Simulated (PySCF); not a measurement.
# Excited-state calculation, with input and output: C5H6F3 (charge +1)

- system: C5H6F3, charge +1, SMILES C=C[CH+]CC(F)(F)F
- method: TDA BHandHLYP/def2-SVPD, vertical, gas phase, core orbitals frozen in the response (PySCF 2.14.0)

The geometry comes from this level: GFN2-xTB. It belongs to a series of runs on one base structure; here: BHandHLYP/def2-SVPD; 12 states, TDA.

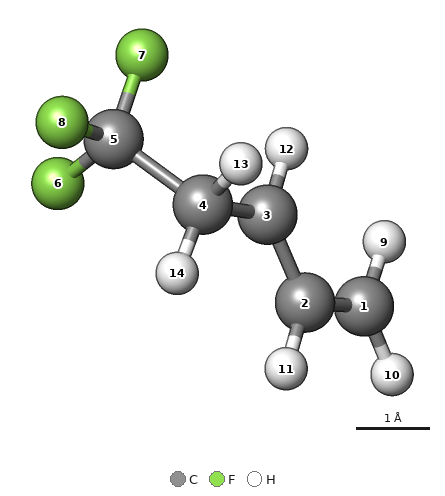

**Figure 1.** The input geometry (ball-and-stick view, seen at a tilt; atoms are numbered from 1 in the order of the input). Bond lengths as drawn: C–C 1.36 to 1.56 Å, C–F 1.32 to 1.33 Å and C–H 1.08 to 1.11 Å.

**Input file**
```
{"job": {"kind": "uv", "xc": "BHandHLYP", "basis": "def2-SVPD", "nstates": 12, "ntriplets": 0, "tda": true}, "charge": 1, "multiplicity": 1}
C      2.608915     0.563090     0.246318
C      1.529473     0.000615    -0.371374
C      0.320422    -0.161510     0.302174
C     -0.877766    -0.718317    -0.286789
C     -2.137490     0.159389     0.012644
F     -2.025751     1.322473    -0.618098
F     -2.245566     0.400972     1.313376
F     -3.229821    -0.448172    -0.405241
H      2.571625     0.889499     1.278045
H      3.543073     0.709634    -0.279397
H      1.602534    -0.316328    -1.405872
H      0.255070     0.164921     1.339666
H     -1.104822    -1.675168     0.217182
H     -0.810573    -0.891571    -1.364800
```

The first line tells a small driver script what to run in PySCF; the rest is the geometry in Å.

Launched with:
```bash
OMP_NUM_THREADS=1 python <driver script> task.json out
```

**Log**
```
coarse grid: 12408 points
cycle   1  E = -492.5438117957  dE =  1.636e+00  |g| = 9.119e-01  |ddm| = 5.561e+00
cycle   2  E = -492.5491736754  dE = -5.362e-03  |g| = 9.940e-01  |ddm| = 2.040e+00
cycle   3  E = -492.7118660728  dE = -1.627e-01  |g| = 7.934e-02  |ddm| = 1.043e+00
cycle   4  E = -492.7129198447  dE = -1.054e-03  |g| = 4.040e-02  |ddm| = 1.954e-01
cycle   5  E = -492.7133161881  dE = -3.963e-04  |g| = 1.396e-02  |ddm| = 9.540e-02
cycle   6  E = -492.7133683622  dE = -5.217e-05  |g| = 2.106e-03  |ddm| = 2.648e-02
cycle   7  E = -492.7133698246  dE = -1.462e-06  |g| = 6.769e-04  |ddm| = 6.122e-03
final grid: 123088 points
cycle   8  E = -492.7620683713  dE = -2.265e-05  |g| = 3.110e-03  |ddm| = 7.392e-02
cycle   9  E = -492.7620689778  dE = -6.065e-07  |g| = 2.843e-03  |ddm| = 1.027e-02
cycle  10  E = -492.7620704050  dE = -1.427e-06  |g| = 2.806e-04  |ddm| = 3.029e-03
cycle  11  E = -492.7620704183  dE = -1.325e-08  |g| = 1.161e-04  |ddm| = 5.382e-04
cycle  12  E = -492.7620704214  dE = -3.153e-09  |g| = 1.956e-05  |ddm| = 2.417e-04
cycle  13  E = -492.7620704215  dE = -8.788e-11  |g| = 7.559e-06  |ddm| = 4.399e-05
```

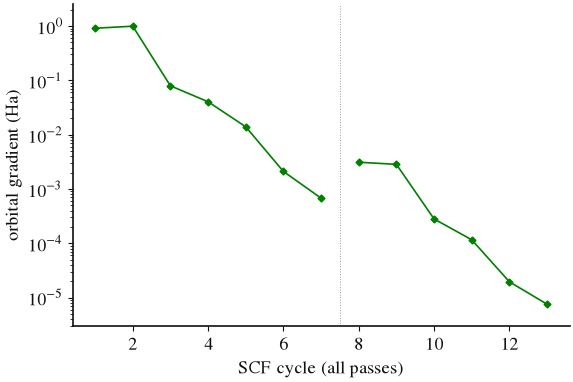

**Figure 2.** Convergence of the self-consistent field: orbital gradient against the SCF cycle. The dotted line marks the change from a coarse to the final integration grid. The first 7 cycles use a coarse grid, the final grid takes over at cycle 8, and the field converges after 13 cycles in all.

```
converged SCF energy = -492.7620704215

Static polarisability (au): isotropic 62.265, principal 42.668 49.619 94.508

Singlet excitations
state   eV       nm        f      main configurations
  1   5.5514    223.3   0.17353   H-1->L 0.36, H->L 0.25, H-3->L 0.18
  2   5.7851    214.3   0.46217   H->L 0.53, H-3->L 0.23, H-4->L 0.11
  3   6.1158    202.7   0.16193   H-1->L 0.27, H-4->L 0.20, H->L 0.14
  4   6.4149    193.3   0.03141   H-6->L 0.37, H-5->L 0.33, H-1->L 0.21
  5   7.3157    169.5   0.01503   H-4->L 0.34, H-3->L 0.29, H-1->L 0.10
  6   7.5150    165.0   0.00047   H-2->L 0.77, H-3->L 0.18
  7   7.9140    156.7   0.00187   H-5->L 0.28, H-6->L 0.24, H-11->L 0.13
  8   8.0980    153.1   0.00187   H-7->L 0.28, H-5->L 0.23, H-10->L 0.15
  9   8.7224    142.1   0.00064   H-11->L 0.46, H-6->L 0.15, H-8->L 0.14
 10   8.7707    141.4   0.00551   H-10->L 0.38, H-7->L 0.30, H-9->L 0.11
 11   9.2761    133.7   0.00106   H-8->L 0.61, H-9->L 0.17, H-11->L 0.14
 12   9.3421    132.7   0.00890   H-9->L 0.58, H-10->L 0.17, H-8->L 0.13
```

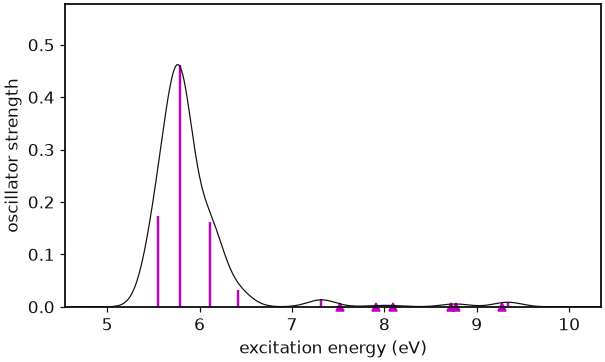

**Figure 3.** Computed excitations as sticks (degenerate states added up, dark ones marked on the axis), with a Gaussian envelope of 0.35 eV full width at half maximum, scaled to the tallest. Of the 12 states the lowest lies at 5.55 eV (f = 0.174); the strongest line is at 5.79 eV, or 214 nm (f = 0.462).

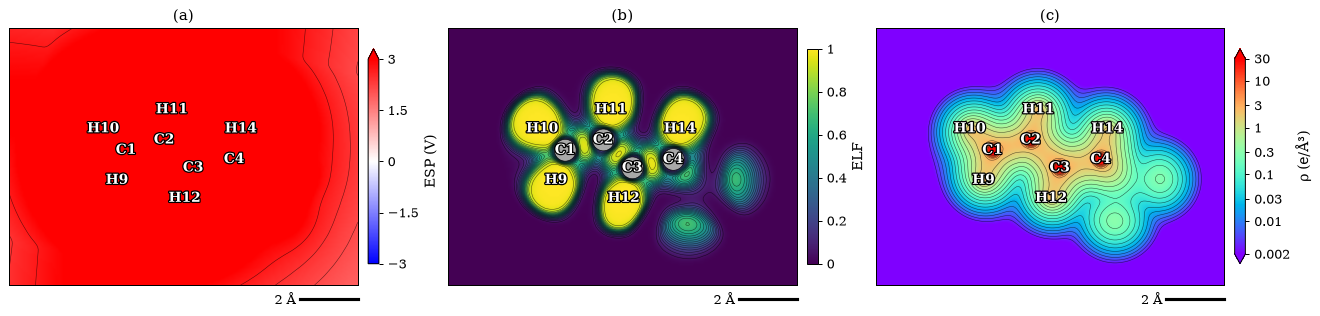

**Figure 4.** (a) electrostatic potential; (b) electron localisation function; (c) total electron density on the plane of atoms C3, C2 and H11. Grey discs, where drawn, cover atomic cores. The section cuts through C and H sites. The potential has no marked negative region in this plane.

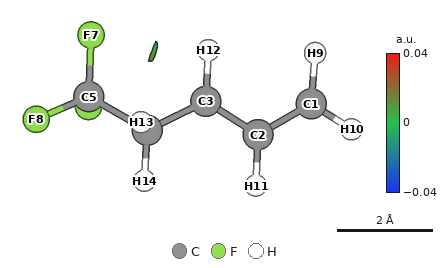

**Figure 5.** Non-covalent interaction (NCI) plot: the surface where the reduced density gradient is 0.5, for densities under 0.05 a.u., coloured by sign(λ₂)ρ; seen at a tilt. Between C3 and H12 on one side and F7 and C5 on the other: a weak, van der Waals-like contact (green).

**Key numbers**

| quantity | value |
| --- | --- |
| outcome | converged |
| total energy | −492.762070 hartree |
| HOMO | −16.11 eV |
| LUMO | −8.74 eV |
| mean polarisability | 62.27 a.u. |
| lowest excitation | 5.55 eV |
| hardware | 1 CPU thread, shared host |
| wall time | 81 s |
| peak memory | 0.85 GiB |

Settings chosen away from the usual ones: BHandHLYP/def2-SVPD; 12 states, TDA.
